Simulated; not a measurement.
# TaSe2 (1T sheet): Hubbard U and Hund's J by constrained RPA, part 2 of 2

How strongly is the local Coulomb interaction screened in TaSe2 (1T sheet)?

Non-magnetic PBE, then constrained RPA, plane waves, PAW.

So far. Step 3 (Constrained RPA: Ta t2g, bands v1 to c2, 6×6×1 mesh …): On the Ta t2g shell, screening brings the on-site interaction from 8.8 eV down to U = 1.60 eV.

**4. Constrained RPA: Ta t2g + anion p, bands v7 to c2, 6×6×1 mesh, medium accuracy**

Level of this step: constrained RPA on PBE, plane waves, PAW.

File input.yaml:

```yaml
crystal:
  lattice:
    - [0.0, 2.49599539, 2.49599539]
    - [2.49599539, -2.49599539, 0.0]
    - [17.28985399, 17.28985399, -17.28985399]
  atoms:
    - { symbol: Ta, position: [0.0, 0.0, 0.3184544851] }
    - { symbol: Se, position: [0.3333333333, 0.6666666667, 0.3729019953] }
    - { symbol: Se, position: [0.6666666667, 0.3333333333, 0.2640069748] }
  periodic: [true, true, false]
kpoints:
  mp_grid: { grid: [12, 12, 1] }
hamiltonian:
  xc: pbe
scf:
  occupations: { method: gaussian, width: 0.08 }
  n_extra_bands: 19
  max_iter: 150
  lower_state_search: "off"
output:
  crpa:
    kmesh: [6, 6, 1]
    target_bands: [v7, c2]
    projections:
      - { species: Ta, l: d, shell: 5, orbitals: [dxz, dyz, dxy] }
      - { species: Se, l: p, shell: 4 }
  local_orbitals:
    kmesh: [12, 12, 1]
    orbitals:
      - { species: Ta, l: d, shell: 5, orbitals: [dxz, dyz, dxy] }
      - { species: Se, l: p, shell: 4 }
    window: { bands: [v7, c2] }
    seedname: lo
```

Launch:

```sh
$ dft run input.yaml --threads 4 --pin off --max-ram 14745MiB --backend cpu --events-out ev --progress --plain --runs-dir out
```

Numbers of over 12 decimals in the logs are rounded to 6 here.

Log:

```text
[...]
Crystal: 3 atoms, lattice volume = 323.147 Å³
Basis set: ecut = 420 eV, 6299 PW (Γ)
Bands: 42, of which v1, the nominal top of the filled ones, is band 23 counted from 1 (22 counted from 0)
Symmetry: 12 space group operations
[...]
k-points: 19 of 144
[...]
SCF iter   1: F=—  HF=-20872.794254 eV  |F-HF|=—  |Δ(HF+E_count)|=         —  Δρ=9.31e-4  dr2=3.45e-3  ethr=1.77e-3  ⟨swp⟩=10.9  Hψ=5302  notcnv=0  defer=140
[...]
SCF iter   6: F=-20872.790951 eV  HF=-20872.790951 eV  |F-HF|=1.47e-9  |Δ(HF+E_count)|=   6.93e-8  Δρ=1.88e-6  dr2=2.07e-8  ethr=2.22e-10  ⟨swp⟩=20.2  Hψ=6265  notcnv=0
SCF 1 converged in 6 iterations: F = -20872.790951 eV  dr2 = 2.07e-8
[...]
cRPA screening: q 1/36
cRPA screening: q 2/36
cRPA screening: q 6/36 (q-point 3)
cRPA screening: q 10/36 (q-point 4)
cRPA screening: q 12/36 (q-point 8)
cRPA screening: q 14/36 (q-point 9)
cRPA screening: q 18/36 (q-point 10)
cRPA screening: q 22/36 (q-point 11)
cRPA screening: q 26/36 (q-point 12)
cRPA screening: q 28/36 (q-point 15)
cRPA screening: q 30/36 (q-point 16)
cRPA screening: q 34/36 (q-point 17)
cRPA screening: q 36/36 (q-point 22)
SCF converged after 6 iterations
Free energy (F): -20872.790951 eV
[...]
Internal energy: -20872.786246 eV  (E = F + TS)
E sigma→0 (E₀):  -20872.788599 eV
Entropy (-TS):   -0.004704 eV (-1.568 meV/atom)
Fermi energy:    -4.645214 eV
[...]
--- Band table (eV; the first three rows and the last of 19) ---
  k-point 0: bands = [... 19 lower, -7.0325, -4.9249, -4.9249, -4.5643, -4.5643, -4.4303, -0.9351, -0.7714, ... 15 higher]
  k-point 1: bands = [... 19 lower, -6.7538, -5.8668, -5.4336, -4.5646, -4.0534, -3.9861, -1.2609, -0.8244, ... 15 higher]
  k-point 2: bands = [... 19 lower, -7.2042, -6.4759, -5.9683, -4.7931, -3.5698, -3.5196, -1.7498, -0.8783, ... 15 higher]
  k-point 18: bands = [... 19 lower, -7.9904, -7.9904, -7.9484, -3.4994, -3.2108, -3.2108, -0.7900, -0.7900, ... 15 higher]
  the weakly bound empty levels are not read free of the cell's end (no_gap_told)
[...]
χ-basis size per q: N_G = 1150..1178
[...]
Each shell's averages of U are screened by what lies outside the whole window alone: parameters of one model of all the shells.
    Site 0, 5D, 3 of 5 d orbitals (Wannier functions 1, 2, 3; wannier90's mr 2, 3, 5):
      screened: U = 4.3499 eV, U' = 3.6186 eV, J = 0.3425 eV
      screened, to within: U = 1.1e-2 eV, U' = 1.1e-2 eV, J = 6.4e-4 eV
      bare: V = 11.4827 eV, V' = 10.5007 eV, J = 0.4594 eV
    Site 1, 4P, 3 of 3 p orbitals (Wannier functions 4, 5, 6; wannier90's mr 1, 2, 3):
      screened: U = 4.6058 eV, U' = 3.7012 eV, J = 0.3338 eV
      screened, to within: U = 1.2e-2 eV, U' = 1.2e-2 eV, J = 1.1e-3 eV
      bare: V = 10.7184 eV, V' = 9.2224 eV, J = 0.5325 eV
    Site 2, 4P, 3 of 3 p orbitals (Wannier functions 7, 8, 9; wannier90's mr 1, 2, 3):
      screened: U = 4.6058 eV, U' = 3.7012 eV, J = 0.3338 eV
      screened, to within: U = 1.2e-2 eV, U' = 1.2e-2 eV, J = 1.1e-3 eV
      bare: V = 10.7184 eV, V' = 9.2224 eV, J = 0.5325 eV
[...]
```

Elapsed: 9.4 min, on 4 threads of Arm Neoverse V1, shared host; peak memory 2.1 GiB; 36 min of CPU time.

Numbers from this step:

```yaml
u: 4.350 eV
u_prime_inter_orbital: 3.619 eV
j: 0.3425 eV
bare_v: 11.48 eV
bare_j: 0.4594 eV
stated_bound_on_u: 0.01090 eV
u_over_bare_v: 0.3788
electrons_in_the_window: 13
head_of_the_constrained_inverse_dielectric_matrix: 0.6916
least_eigenvalue_of_the_projection_s_overlap: 0.4369
target_functions: 9
bands_in_the_sums: 50
r_m_s_miss_of_the_model_bands: 0.001790 eV
width_of_the_target_bands: 8.765 eV
weight_of_the_projected_orbitals_in_the_window: 0.9408
```

On the Ta t2g shell, screening brings the on-site interaction from 11.5 eV down to U = 4.35 eV.

Kanamori averages over each shell's functions. Crpa shells, by row:

| site | element | shell | orbitals | U (eV) | U' (eV) | J (eV) | bare V (eV) | bare V' (eV) | bare J (eV) | bound on U (eV) |
| --- | --- | --- | --- | --- | --- | --- | --- | --- | --- | --- |
| 1 | Ta | 5D | 3 | 4.35 | 3.619 | 0.3425 | 11.48 | 10.5 | 0.4594 | 0.0109 |
| 2 | Se | 4P | 3 | 4.606 | 3.701 | 0.3338 | 10.72 | 9.222 | 0.5325 | 0.01174 |
| 3 | Se | 4P | 3 | 4.606 | 3.701 | 0.3338 | 10.72 | 9.222 | 0.5325 | 0.01174 |

Density-density elements U_iijj, eV. U matrix, by row:

| orbital | Ta1 dxz | Ta1 dyz | Ta1 dxy | Se2 pz | Se2 px | Se2 py | Se3 pz | Se3 px | Se3 py |
| --- | --- | --- | --- | --- | --- | --- | --- | --- | --- |
| Ta1 dxz | 4.35 | 3.619 | 3.619 | 2.22 | 2.69 | 2.163 | 2.69 | 2.22 | 2.163 |
| Ta1 dyz | 3.619 | 4.35 | 3.619 | 2.016 | 2.356 | 2.016 | 2.69 | 2.163 | 2.22 |
| Ta1 dxy | 3.619 | 3.619 | 4.35 | 2.163 | 2.69 | 2.22 | 2.356 | 2.016 | 2.016 |
| Se2 pz | 2.22 | 2.016 | 2.163 | 4.606 | 3.701 | 3.701 | 1.909 | 1.977 | 1.808 |
| Se2 px | 2.69 | 2.356 | 2.69 | 3.701 | 4.606 | 3.701 | 1.977 | 1.909 | 1.808 |
| Se2 py | 2.163 | 2.016 | 2.22 | 3.701 | 3.701 | 4.606 | 1.808 | 1.808 | 1.715 |
| Se3 pz | 2.69 | 2.69 | 2.356 | 1.909 | 1.977 | 1.808 | 4.606 | 3.701 | 3.701 |
| Se3 px | 2.22 | 2.163 | 2.016 | 1.977 | 1.909 | 1.808 | 3.701 | 4.606 | 3.701 |
| Se3 py | 2.163 | 2.22 | 2.016 | 1.808 | 1.808 | 1.715 | 3.701 | 3.701 | 4.606 |

Exchange elements U_ijji, eV. J matrix, by row:

| orbital | Ta1 dxz | Ta1 dyz | Ta1 dxy | Se2 pz | Se2 px | Se2 py | Se3 pz | Se3 px | Se3 py |
| --- | --- | --- | --- | --- | --- | --- | --- | --- | --- |
| Ta1 dxz | - | 0.343 | 0.343 | 0.041 | 0.157 | 0.009 | 0.157 | 0.041 | 0.009 |
| Ta1 dyz | 0.343 | - | 0.343 | 0.004 | 0.034 | 0.004 | 0.157 | 0.009 | 0.041 |
| Ta1 dxy | 0.343 | 0.343 | - | 0.009 | 0.157 | 0.041 | 0.034 | 0.004 | 0.004 |
| Se2 pz | 0.041 | 0.004 | 0.009 | - | 0.334 | 0.334 | 0.003 | 0.009 | 0.001 |
| Se2 px | 0.157 | 0.034 | 0.157 | 0.334 | - | 0.334 | 0.009 | 0.003 | 0.001 |
| Se2 py | 0.009 | 0.004 | 0.041 | 0.334 | 0.334 | - | 0.001 | 0.001 | 0 |
| Se3 pz | 0.157 | 0.157 | 0.034 | 0.003 | 0.009 | 0.001 | - | 0.334 | 0.334 |
| Se3 px | 0.041 | 0.009 | 0.004 | 0.009 | 0.003 | 0.001 | 0.334 | - | 0.334 |
| Se3 py | 0.009 | 0.041 | 0.004 | 0.001 | 0.001 | 0 | 0.334 | 0.334 | - |

Projected local orbitals of the target window. The electronic bands at the labelled points (eV, zero at the Fermi level; # counts the bands kept):

| point | #3 | #4 | #5 | #6 | #7 | #8 | #9 |
| --- | --- | --- | --- | --- | --- | --- | --- |
| Γ | -3.27 | -2.39 | -0.28 | -0.28 | 0.08 | 0.08 | 0.21 |
| M | -3.96 | -3.38 | -2.65 | -1.64 | -1.03 | 1.97 | 2.44 |
| K | -4.84 | -3.35 | -3.35 | -3.30 | 1.15 | 1.43 | 1.43 |
| Γ | -3.27 | -2.39 | -0.28 | -0.28 | 0.08 | 0.08 | 0.21 |

The same for Kohn-Sham, solved directly:

| point | #3 | #4 | #5 | #6 | #7 | #8 | #9 |
| --- | --- | --- | --- | --- | --- | --- | --- |
| Γ | -3.27 | -2.39 | -0.28 | -0.28 | 0.08 | 0.08 | 0.21 |
| M | -3.96 | -3.38 | -2.65 | -1.64 | -1.03 | 1.97 | 2.44 |
| K | -4.84 | -3.35 | -3.35 | -3.30 | 1.15 | 1.43 | 1.43 |
| Γ | -3.27 | -2.39 | -0.28 | -0.28 | 0.08 | 0.08 | 0.21 |

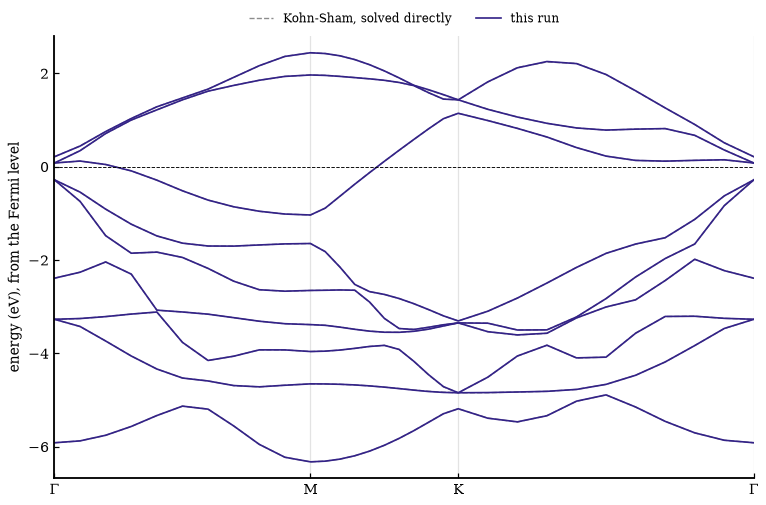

Electronic bands along the path; dashed: Kohn-Sham, solved directly.

Onsite levels, by row:

| orbital | level less Fermi level (eV) |
| --- | --- |
| Ta1 dxz | -0.1306 |
| Ta1 dyz | -0.1306 |
| Ta1 dxy | -0.1306 |
| Se2 pz | -3.052 |
| Se2 px | -3.052 |
| Se2 py | -3.052 |
| Se3 pz | -3.052 |
| Se3 px | -3.052 |
| Se3 py | -3.052 |

Largest distinct elements between sites. Hoppings, by row:

| from | to | cell | distance (Å) | t (eV) |
| --- | --- | --- | --- | --- |
| Ta1 dxz | Se3 pz | -1 -1 0 | 2.61 | 1.03 |
| Se3 py | Se2 py | 1 -1 0 | 5.22 | 0.8221 |
| Ta1 dxy | Ta1 dxy | 0 1 0 | 3.53 | -0.7245 |
| Se3 py | Se3 py | 1 0 0 | 3.53 | 0.2678 |
| Se3 px | Se3 pz | 1 1 0 | 3.53 | 0.2674 |
| Se2 py | Se3 py | -1 0 0 | 3.846 | 0.2307 |
| Se2 pz | Se2 py | -1 0 0 | 3.53 | 0.2178 |
| Ta1 dxz | Ta1 dyz | 0 -1 0 | 3.53 | -0.2173 |
| Ta1 dyz | Ta1 dyz | 0 1 0 | 3.53 | 0.19 |
| Se3 px | Se2 px | -1 -1 0 | 5.22 | -0.1111 |
| Ta1 dxy | Ta1 dxy | 0 -2 0 | 7.06 | 0.1046 |
| Se3 py | Ta1 dxz | 0 -1 0 | 4.39 | -0.0935 |

**5. The windows together**

Times are wall times on 4 threads of Arm Neoverse V1, shared host, good to a factor of about two.

| target | bands | functions | width (eV) | bare V (eV) | U (eV) | U′ (eV) | J (eV) | U/V | time |
| --- | --- | --- | --- | --- | --- | --- | --- | --- | --- |
| Ta t2g | v1–c2 | 3 | 3.48 | 8.78 | 1.60 | 1.15 | 0.21 | 0.18 | 2.7 min |
| Ta t2g + anion p | v7–c2 | 9 | 8.76 | 11.48 | 4.35 | 3.62 | 0.34 | 0.38 | 9.4 min |

**6. Summary of results**

```
Ta t2g           : U 1.60 eV, U′ 1.15 eV, J 0.21 eV, bare V 8.8 eV
Ta t2g + anion p : U 4.35 eV, U′ 3.62 eV, J 0.34 eV, bare V 11.5 eV
method           : constrained RPA on non-magnetic PBE, 6×6×1 mesh, static; search for lower states off
```

What this shows: For Ta t2g, screening cuts the on-site interaction from 8.78 eV to 1.60 eV. U − 2J differs from U′ by +0.04 eV, so the Kanamori relation holds well. U is 0.46 times the width of the target bands. With the window Ta t2g + anion p U becomes 4.35 eV and the bare V 11.48 eV, so U/V goes from 0.18 to 0.38. The parent state is non-magnetic and the interaction static (zero frequency); U depends on the window and the orbitals, so it belongs to this model alone. The bands cross the Fermi level under this constraint, which need not be the crystal's state: magnetic order, correlation or a lattice distortion may open a gap. Spin-orbit coupling, which is strong for atoms this heavy, is left out. A window that holds the anion p bands defines a model with explicit ligands; its U belongs to that model and is not the U of DFT+U.

[Paths, hosts, dates, memory and timing lines, banners, echoed tables and standing remarks are left out of the program output.]

[Logs are printed without paths, hosts, clocks, repeated set-up lines and the standing remarks that a program may print on its own settings, such as how far it seeks lower states.]

[Runs of the session that timed out or met a known fault of the program may be left out.]

[Hosts, paths, dates, database ids (printed as entryN), source tags and the programs' standing remarks are cut or masked in the printed files.]
